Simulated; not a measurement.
# C₆O₁₂: geometry relaxation

- system: C₆O₁₂
- method: RKS PBE-D4/def2-SVP

The geometry comes from this level: GFN2-xTB.

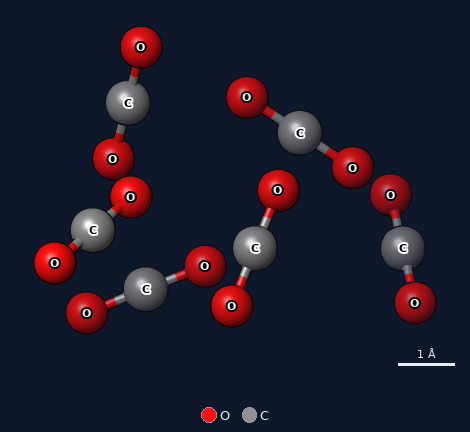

Fig. 1: The structure as given in the input (ball-and-stick view, seen at a tilt). Bond lengths as drawn: C–O 1.14 to 1.15 Å.

**Summary**

```csv
quantity,value
outcome,converged
total energy,−30737.3474 eV
mean-field energy,−30736.8419 eV
SCF solution under orbital rotations,stable
largest force (length of the vector) at the end,0.033 eV/Å
hardware,"8 threads of Intel Xeon (Granite Rapids), 64 GiB of memory available, shared host"
wall time,30 s (CPU time 3.4 min)
peak memory,0.51 GiB
```

**Input**
```yaml
crystal:
  periodic: [false, false, false]
  atoms:
    - { symbol: O, position_ang: [-0.81217, 1.01245, 1.10083] }
    - { symbol: C, position_ang: [-1.63628, 0.666, 0.3874] }
    - { symbol: O, position_ang: [-2.46338, 0.32184, -0.32307] }
    - { symbol: O, position_ang: [2.10552, 0.17598, 1.04614] }
    - { symbol: C, position_ang: [1.48094, -0.47173, 1.75252] }
    - { symbol: O, position_ang: [0.87169, -1.12565, 2.46582] }
    - { symbol: O, position_ang: [2.12387, -3.77078, 2.93474] }
    - { symbol: C, position_ang: [0.99424, -3.93673, 2.85666] }
    - { symbol: O, position_ang: [-0.13053, -4.1234, 2.77681] }
    - { symbol: O, position_ang: [1.71377, 2.97317, -0.46281] }
    - { symbol: C, position_ang: [1.3356, 2.03984, -0.99884] }
    - { symbol: O, position_ang: [0.95524, 1.11226, -1.55555] }
    - { symbol: O, position_ang: [0.06476, -1.52493, -0.59268] }
    - { symbol: C, position_ang: [-0.02383, -1.51996, -1.73591] }
    - { symbol: O, position_ang: [-0.11893, -1.53223, -2.87279] }
    - { symbol: O, position_ang: [-1.43225, 2.90234, -1.43613] }
    - { symbol: C, position_ang: [-2.1555, 3.23497, -2.26098] }
    - { symbol: O, position_ang: [-2.87398, 3.56966, -3.08195] }
basis:
  gaussian: { orbitals: def2-SVP }
hamiltonian:
  xc: pbe
  dispersion: d4
relax:
  f_tol: 0.03
  max_steps: 200
```

Command:
```bash
dft run input.yaml --threads 8 --pin off --max-ram 22528MiB --backend cpu --events-out ev --progress --plain --runs-dir out
```

**What the program printed**
```
The last accepted step is kept in [file] (removed where the run ends without a failure and the disk answers)
Engine: dft, x86_64-unknown-linux-gnu
Functional definition: PBE
  parameter kappa = 0.804
  parameter beta = 0.06672455060314922
  exchange = pbe_x(kappa = kappa, mu = beta*pi^2/3)
  correlation = pbe_c(beta = beta)
2664 factors; their error is unknown
mean field evaluation 1: about -30713.8459 eV, gradient 1.2e2 eV
mean field evaluation 2: about -30667.3817 eV, gradient 2.0e2 eV
mean field evaluation 4: about -30735.6102 eV, gradient 1.8e1 eV
mean field evaluation 8: about -30736.2007 eV, gradient 1.5e-1 eV
mean field evaluation 16: about -30736.1159 eV, gradient 4.1e-4 eV
mean field -30736.11593148 eV, -1129.5314267944 hartree, gradient 6.9e-5 eV, S^2 0.000000; 0 other end points of the search recorded, 0 dependent functions left out
the calculation of the forces begins
reference -30736.11596726 eV, -1129.5314281091 hartree; 66, 66 occupied and 186, 186 virtual orbitals, 2664 factors
relax step   1: F+E_penalty+E_count = -30736.59956773 eV  Δ(F+E_penalty+E_count) = +0.000e0 eV  max|allowed force component| = 3.591e0 eV/Å  Δτ_max = 0.0000 Å  (31 SCF iters, accepted)
these checks for a lower state are left out or cut short: starts, cluster_reference, orbital_swaps, neighbouring_geometries, increment
2664 factors; their error is unknown
mean field -30736.78649455 eV, -1129.5560695324 hartree, gradient 6.8e-6 eV, S^2 0.000000; 0 other end points of the search recorded, 0 dependent functions left out
[... from here on the field's lines of each further geometry are left out, up to the last ...]
relax step   2: F+E_penalty+E_count = -30737.23273233 eV  Δ(F+E_penalty+E_count) = -6.332e-1 eV  max|allowed force component| = 1.581e-1 eV/Å  Δτ_max = 0.1791 Å  (38 SCF iters, accepted)
relax step   3: F+E_penalty+E_count = -30737.23454410 eV  Δ(F+E_penalty+E_count) = -1.812e-3 eV  max|allowed force component| = 2.290e-1 eV/Å  Δτ_max = 0.1950 Å  (31 SCF iters, accepted)
relax step   4: F+E_penalty+E_count = -30737.26150195 eV  Δ(F+E_penalty+E_count) = -2.696e-2 eV  max|allowed force component| = 2.497e-2 eV/Å  Δτ_max = 0.2000 Å  (36 SCF iters, accepted)
relax step   5: F+E_penalty+E_count = -30737.26415173 eV  Δ(F+E_penalty+E_count) = -2.650e-3 eV  max|allowed force component| = 6.193e-1 eV/Å  Δτ_max = 0.1951 Å  (36 SCF iters, accepted)
relax step   6: F+E_penalty+E_count = -30737.27939021 eV  Δ(F+E_penalty+E_count) = -1.524e-2 eV  max|allowed force component| = 2.869e-1 eV/Å  Δτ_max = 0.1224 Å  (30 SCF iters, accepted)
relax step   7: F+E_penalty+E_count = -30737.29428670 eV  Δ(F+E_penalty+E_count) = -1.490e-2 eV  max|allowed force component| = 1.100e-1 eV/Å  Δτ_max = 0.1951 Å  (31 SCF iters, accepted)
relax step   8: F+E_penalty+E_count = -30737.30642168 eV  Δ(F+E_penalty+E_count) = -1.213e-2 eV  max|allowed force component| = 1.268e-1 eV/Å  Δτ_max = 0.1981 Å  (30 SCF iters, accepted)
relax step   9: F+E_penalty+E_count = -30737.31512813 eV  Δ(F+E_penalty+E_count) = -8.706e-3 eV  max|allowed force component| = 1.960e-1 eV/Å  Δτ_max = 0.1978 Å  (30 SCF iters, accepted)
relax step  10: F+E_penalty+E_count = -30737.31646995 eV  Δ(F+E_penalty+E_count) = -1.342e-3 eV  max|allowed force component| = 4.933e-1 eV/Å  Δτ_max = 0.1952 Å  (36 SCF iters, accepted)
relax step  11: F+E_penalty+E_count = -30737.32290805 eV  Δ(F+E_penalty+E_count) = -6.438e-3 eV  max|allowed force component| = 2.862e-1 eV/Å  Δτ_max = 0.0795 Å  (32 SCF iters, accepted)
relax step  12: F+E_penalty+E_count = -30737.32885452 eV  Δ(F+E_penalty+E_count) = -5.946e-3 eV  max|allowed force component| = 1.025e-2 eV/Å  Δτ_max = 0.0932 Å  (31 SCF iters, accepted)
relax step  13: F+E_penalty+E_count = -30737.32511046 eV  Δ(F+E_penalty+E_count) = +3.744e-3 eV  max|allowed force component| = 6.393e-1 eV/Å  Δτ_max = 0.1959 Å  (36 SCF iters, rejected (line search))
relax step  14: F+E_penalty+E_count = -30737.33191055 eV  Δ(F+E_penalty+E_count) = -3.056e-3 eV  max|allowed force component| = 2.081e-1 eV/Å  Δτ_max = 0.0951 Å  (31 SCF iters, accepted)
relax step  15: F+E_penalty+E_count = -30737.33218396 eV  Δ(F+E_penalty+E_count) = -2.734e-4 eV  max|allowed force component| = 3.912e-1 eV/Å  Δτ_max = 0.0976 Å  (31 SCF iters, accepted)
relax step  16: F+E_penalty+E_count = -30737.33765327 eV  Δ(F+E_penalty+E_count) = -5.469e-3 eV  max|allowed force component| = 1.359e-1 eV/Å  Δτ_max = 0.0443 Å  (31 SCF iters, accepted)
relax step  17: F+E_penalty+E_count = -30737.34223031 eV  Δ(F+E_penalty+E_count) = -4.577e-3 eV  max|allowed force component| = 1.366e-2 eV/Å  Δτ_max = 0.1254 Å  (31 SCF iters, accepted)
relax step  18: F+E_penalty+E_count = -30737.34477352 eV  Δ(F+E_penalty+E_count) = -2.543e-3 eV  max|allowed force component| = 2.790e-1 eV/Å  Δτ_max = 0.1159 Å  (30 SCF iters, accepted)
relax step  19: F+E_penalty+E_count = -30737.34409827 eV  Δ(F+E_penalty+E_count) = +6.752e-4 eV  max|allowed force component| = 5.554e-1 eV/Å  Δτ_max = 0.1147 Å  (32 SCF iters, rejected (line search))
the calculation of the forces begins
reference -30736.84188356 eV, -1129.5581050412 hartree; 66, 66 occupied and 186, 186 virtual orbitals, 2664 factors
relax step  20: F+E_penalty+E_count = -30737.34740458 eV  Δ(F+E_penalty+E_count) = -2.631e-3 eV  max|allowed force component| = 2.694e-2 eV/Å  Δτ_max = 0.0574 Å  (31 SCF iters, accepted)
2664 factors; their error is unknown
mean field evaluation 160: about -30736.8418 eV, gradient 1.3e-5 eV
```

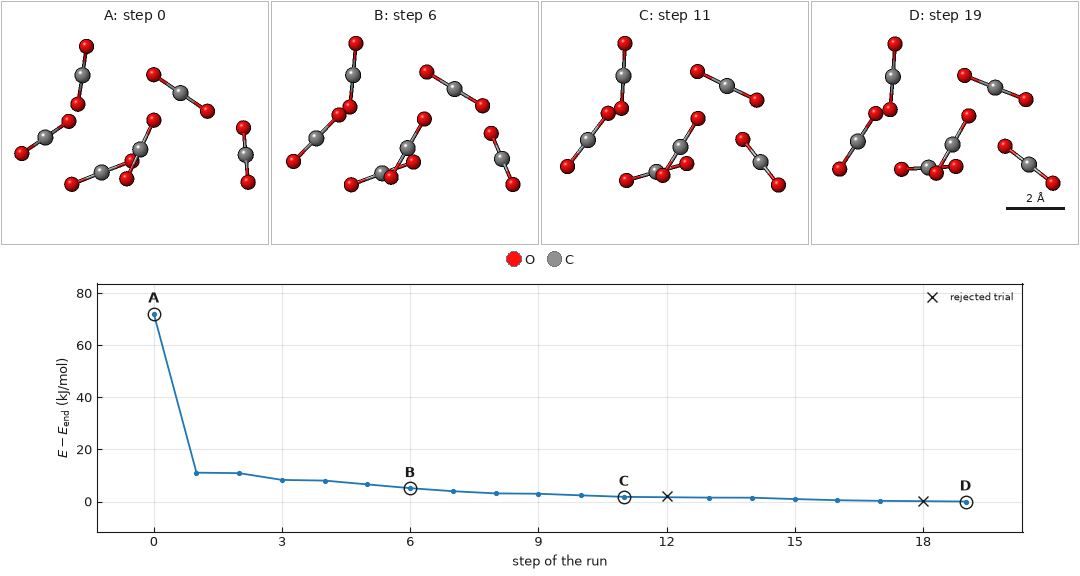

Fig. 2: Frames of the relaxation (ball-and-stick view, seen at a tilt) above the curves, on which the letters mark them (the first geometry is step 0 here and step 1 in the log).

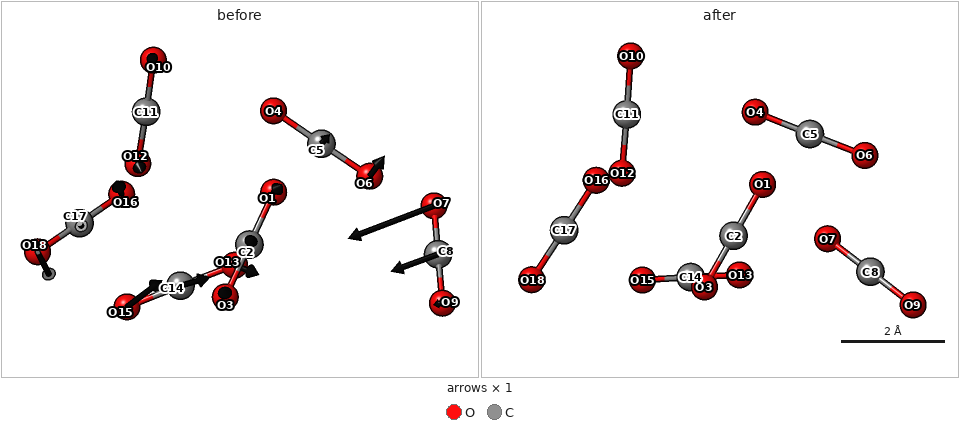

Fig. 3: Before (left) and after (right) the relaxation, at one scale (ball-and-stick view, seen at a tilt). The black arrows give the displacements, at true length. O7 moves most after the best rigid fit: 1.82 Å. By element the largest moves are O 1.82 Å, C 1.00 Å. Among the contacts that change: O7–C8 1.144 → 1.177 Å, C11–O12 1.147 → 1.177 Å, C14–O15 1.141 → 1.170 Å. Over 19 geometry steps the energy falls by 72.2 kJ/mol. Largest force component: 3.6 eV/Å at the start, 0.027 eV/Å at the end. The line search rejected the trial steps at points 12, 18 (counted from 0) and went back. (Atoms are counted from 1 in the order of the input.)

```
mean field -30736.84184955 eV, -1129.5581037913 hartree, gradient 1.3e-5 eV, S^2 0.000000; 1 other end points of the search recorded, 0 dependent functions left out
the calculation of the forces begins
reference -30736.84188356 eV, -1129.5581050412 hartree; 66, 66 occupied and 186, 186 virtual orbitals, 2664 factors
Total energy: -30737.34743860 eV, -1129.5766838460 hartree
Atom 0 at    -0.906425     1.232894     1.362179 Å, force    -0.007968    -0.000175    -0.008063 eV/Å
Atom 1 at    -1.729529     0.961945     0.569462 Å, force     0.010915    -0.002929     0.011529 eV/Å
Atom 2 at    -2.557342     0.700516    -0.220181 Å, force    -0.003034     0.007302     0.005467 eV/Å
Atom 3 at     2.113649     0.106348     1.069413 Å, force     0.001557    -0.003016    -0.005800 eV/Å
Atom 4 at     1.560239    -0.383933     1.981819 Å, force    -0.005863    -0.003951     0.004239 eV/Å
Atom 5 at     1.020776    -0.878679     2.898575 Å, force     0.002937    -0.000048    -0.000650 eV/Å
Atom 6 at     1.638254    -3.428558     1.208870 Å, force    -0.026937    -0.009946     0.016017 eV/Å
Atom 7 at     0.743583    -3.758124     1.898635 Å, force     0.018524     0.004670    -0.013657 eV/Å
Atom 8 at    -0.145712    -4.099403     2.581469 Å, force     0.007341     0.004672    -0.005182 eV/Å
Atom 9 at     1.957519     2.862157    -0.520871 Å, force    -0.002490    -0.002954    -0.001851 eV/Å
Atom 10 at     1.284939     2.023661    -0.983813 Å, force     0.010390     0.014526     0.007810 eV/Å
Atom 11 at     0.608116     1.189989    -1.466172 Å, force    -0.011622    -0.006478    -0.008577 eV/Å
Atom 12 at    -0.356538    -1.563373    -0.128367 Å, force    -0.006900     0.003482    -0.001356 eV/Å
Atom 13 at     0.164260    -1.734874    -1.170127 Å, force    -0.006904     0.001646     0.020265 eV/Å
Atom 14 at     0.674262    -1.921820    -2.206616 Å, force     0.020500    -0.003613    -0.015463 eV/Å
Atom 15 at    -1.491850     3.401702    -1.372565 Å, force    -0.000318    -0.000794    -0.003184 eV/Å
Atom 16 at    -2.024671     2.894086    -2.290693 Å, force    -0.007711    -0.007617    -0.010280 eV/Å
Atom 17 at    -2.554751     2.398563    -3.210808 Å, force     0.007584     0.005222     0.008738 eV/Å
Dipole moment:    -0.003353     0.003387    -0.022041 e Å
```

**Trajectory as extended XYZ (Å, eV, eV/Å), 6 of the 20 frames kept, from step=1 to step=20**
```
18
Properties=species:S:1:pos:R:3:forces:R:3 step=1 energy=-30736.59957
O    -0.8122    1.0125    1.1008    2.5012   1.1348   2.2312
C    -1.6363    0.6660    0.3874   -0.0424  -0.0287  -0.0326
O    -2.4634    0.3218   -0.3231   -2.5518  -1.0821  -2.1827
O     2.1055    0.1760    1.0461    1.9478   1.9531  -2.0778
C     1.4809   -0.4717    1.7525    0.0227   0.0070  -0.0473
O     0.8717   -1.1257    2.4658   -1.8891  -1.9545   2.1826
O     2.1239   -3.7708    2.9347    3.4970   0.5059   0.2358
C     0.9942   -3.9367    2.8567    0.0727   0.0255   0.0001
O    -0.1305   -4.1234    2.7768   -3.5597  -0.5715  -0.2439
O     1.7138    2.9732   -0.4628    1.2144   2.9531   1.7059
C     1.3356    2.0398   -0.9988   -0.0947  -0.2414  -0.0900
O     0.9552    1.1123   -1.5555   -1.0802  -2.6606  -1.6762
O     0.0648   -1.5249   -0.5927    0.2516  -0.0866   3.4052
C    -0.0238   -1.5200   -1.7359    0.0303   0.0218   0.1927
O    -0.1189   -1.5322   -2.8728   -0.2981  -0.0304  -3.5911
O    -1.4323    2.9023   -1.4361    2.1515  -0.9189   2.4638
C    -2.1555    3.2350   -2.2610    0.1032  -0.0772   0.1213
O    -2.8740    3.5697   -3.0819   -2.2765   1.0506  -2.5969
18
Properties=species:S:1:pos:R:3:forces:R:3 step=5 energy=-30737.26415
O    -0.9166    1.1885    1.1395   -0.0662  -0.0490  -0.0765
C    -1.6293    0.7514    0.3137    0.0074   0.0192   0.0069
O    -2.3454    0.3170   -0.5103    0.0640   0.0364   0.0650
O     2.2391    0.1240    1.1363   -0.0226  -0.0197   0.0184
C     1.5205   -0.4255    1.8853   -0.0009   0.0127   0.0101
O     0.8102   -0.9706    2.6441    0.0201   0.0145  -0.0198
O     2.1093   -3.7278    2.4444   -0.5454  -0.0944   0.0498
C     0.9555   -3.9284    2.5926   -0.0092   0.0167  -0.0183
O    -0.1945   -4.1417    2.7390    0.5466   0.0962  -0.0702
O     1.8840    2.9406   -0.4675   -0.0385  -0.0681  -0.0370
C     1.3461    2.0412   -0.9913   -0.0227  -0.0413  -0.0298
O     0.8065    1.1465   -1.5356    0.0570   0.1048   0.0714
O     0.1273   -1.7418   -0.3682    0.0084  -0.0094   0.1348
C     0.0243   -1.7274   -1.5391    0.0018   0.0097   0.0434
O    -0.0820   -1.7283   -2.7038   -0.0110  -0.0052  -0.1557
O    -1.4938    3.2624   -1.3260   -0.4760   0.0112  -0.6193
C    -2.2193    3.2915   -2.2614   -0.0013   0.0126   0.0085
O    -2.9434    3.3316   -3.1912    0.4884  -0.0470   0.6183
18
Properties=species:S:1:pos:R:3:forces:R:3 step=9 energy=-30737.31513
O    -0.9487    1.1813    1.2295   -0.0050  -0.0023  -0.0038
C    -1.6328    0.7707    0.3685   -0.0020  -0.0087  -0.0032
O    -2.3204    0.3611   -0.4910    0.0052   0.0080   0.0154
O     2.2121    0.1841    1.2170   -0.0350  -0.0148   0.0323
C     1.5401   -0.3124    2.0429    0.0073  -0.0025  -0.0004
O     0.8779   -0.8068    2.8762    0.0280   0.0192  -0.0275
O     1.9422   -3.4802    1.7976   -0.1960  -0.0397   0.0458
C     0.8417   -3.7401    2.1254   -0.0009  -0.0070  -0.0039
O    -0.2529   -4.0154    2.4515    0.1922   0.0517  -0.0585
O     1.9478    2.8833   -0.5210   -0.0217  -0.0347  -0.0191
C     1.3562    1.9830   -0.9799    0.0107   0.0098   0.0072
O     0.7615    1.0869   -1.4588    0.0167   0.0182   0.0151
O     0.0411   -1.7774   -0.1395   -0.0125   0.0098  -0.1070
C     0.0274   -1.8098   -1.3171    0.0014   0.0008   0.0151
O     0.0093   -1.8584   -2.4874    0.0068   0.0011   0.0935
O    -1.4370    3.2537   -1.3005   -0.0902  -0.0061  -0.1206
C    -2.1351    3.1146   -2.2391   -0.0028  -0.0124  -0.0049
O    -2.8315    2.9847   -3.1741    0.0978   0.0094   0.1244
18
Properties=species:S:1:pos:R:3:forces:R:3 step=12 energy=-30737.32885
O    -0.9497    1.1718    1.3057    0.0008   0.0008   0.0017
C    -1.6719    0.8234    0.4486   -0.0045  -0.0007  -0.0012
O    -2.3994    0.4808   -0.4071   -0.0009   0.0050   0.0073
O     2.1654    0.2023    1.2110   -0.0027  -0.0031  -0.0010
C     1.5524   -0.3114    2.0708   -0.0003   0.0007  -0.0015
O     0.9512   -0.8244    2.9379    0.0022  -0.0016  -0.0015
O     1.8445   -3.4216    1.5184   -0.0052  -0.0013  -0.0058
C     0.8038   -3.7083    1.9843    0.0046   0.0007  -0.0034
O    -0.2316   -4.0086    2.4455   -0.0010  -0.0017   0.0044
O     1.9787    2.8669   -0.5355   -0.0014  -0.0009  -0.0005
C     1.3506    1.9843   -0.9787    0.0012  -0.0001  -0.0002
O     0.7190    1.1060   -1.4427   -0.0018   0.0018   0.0006
O    -0.1307   -1.6735   -0.1110   -0.0053   0.0014   0.0027
C     0.0361   -1.7773   -1.2717    0.0023   0.0047  -0.0010
O     0.1951   -1.8970   -2.4250    0.0076  -0.0009   0.0020
O    -1.4282    3.2984   -1.3144   -0.0004   0.0057   0.0005
C    -2.0723    2.9925   -2.2504    0.0035  -0.0001   0.0011
O    -2.7141    2.6988   -3.1854    0.0013  -0.0102  -0.0043
18
Properties=species:S:1:pos:R:3:forces:R:3 step=16 energy=-30737.33765
O    -0.9343    1.2000    1.3470    0.0079  -0.0022   0.0044
C    -1.7006    0.8881    0.5142   -0.0247   0.0038  -0.0151
O    -2.4732    0.5860   -0.3166    0.0122   0.0107   0.0173
O     2.1388    0.1615    1.1496    0.0004  -0.0045  -0.0129
C     1.5544   -0.3475    2.0317   -0.0032   0.0052   0.0091
O     0.9833   -0.8569    2.9209    0.0015  -0.0074  -0.0027
O     1.7543   -3.4288    1.3481   -0.0577  -0.0155   0.0286
C     0.7822   -3.7287    1.9396   -0.0222  -0.0015   0.0013
O    -0.1858   -4.0406    2.5241    0.0739   0.0183  -0.0366
O     1.9759    2.8673   -0.5313    0.0014   0.0038   0.0060
C     1.3192    2.0072   -0.9770    0.0079   0.0080  -0.0029
O     0.6591    1.1518   -1.4441   -0.0152  -0.0056  -0.0030
O    -0.2609   -1.6184   -0.1120    0.0430  -0.0164  -0.1278
C     0.0807   -1.7514   -1.2321   -0.0022  -0.0006   0.0011
O     0.4121   -1.9002   -2.3461   -0.0267   0.0149   0.1359
O    -1.4620    3.3707   -1.3404   -0.0693  -0.0657  -0.1146
C    -2.0362    2.9332   -2.2715    0.0013   0.0138   0.0007
O    -2.6083    2.5101   -3.2039    0.0718   0.0409   0.1111
18
Properties=species:S:1:pos:R:3:forces:R:3 step=20 energy=-30737.34741
O    -0.9064    1.2329    1.3622   -0.0080  -0.0002  -0.0081
C    -1.7295    0.9619    0.5695    0.0109  -0.0029   0.0115
O    -2.5573    0.7005   -0.2202   -0.0030   0.0073   0.0055
O     2.1136    0.1063    1.0694    0.0016  -0.0030  -0.0058
C     1.5602   -0.3839    1.9818   -0.0059  -0.0040   0.0042
O     1.0208   -0.8787    2.8986    0.0029   0.0000  -0.0006
O     1.6383   -3.4286    1.2089   -0.0269  -0.0099   0.0160
C     0.7436   -3.7581    1.8986    0.0185   0.0047  -0.0137
O    -0.1457   -4.0994    2.5815    0.0073   0.0047  -0.0052
O     1.9575    2.8622   -0.5209   -0.0025  -0.0030  -0.0019
C     1.2849    2.0237   -0.9838    0.0104   0.0145   0.0078
O     0.6081    1.1900   -1.4662   -0.0116  -0.0065  -0.0086
O    -0.3565   -1.5634   -0.1284   -0.0069   0.0035  -0.0014
C     0.1643   -1.7349   -1.1701   -0.0069   0.0016   0.0203
O     0.6743   -1.9218   -2.2066    0.0205  -0.0036  -0.0155
O    -1.4918    3.4017   -1.3726   -0.0003  -0.0008  -0.0032
C    -2.0247    2.8941   -2.2907   -0.0077  -0.0076  -0.0103
O    -2.5548    2.3986   -3.2108    0.0076   0.0052   0.0087
```
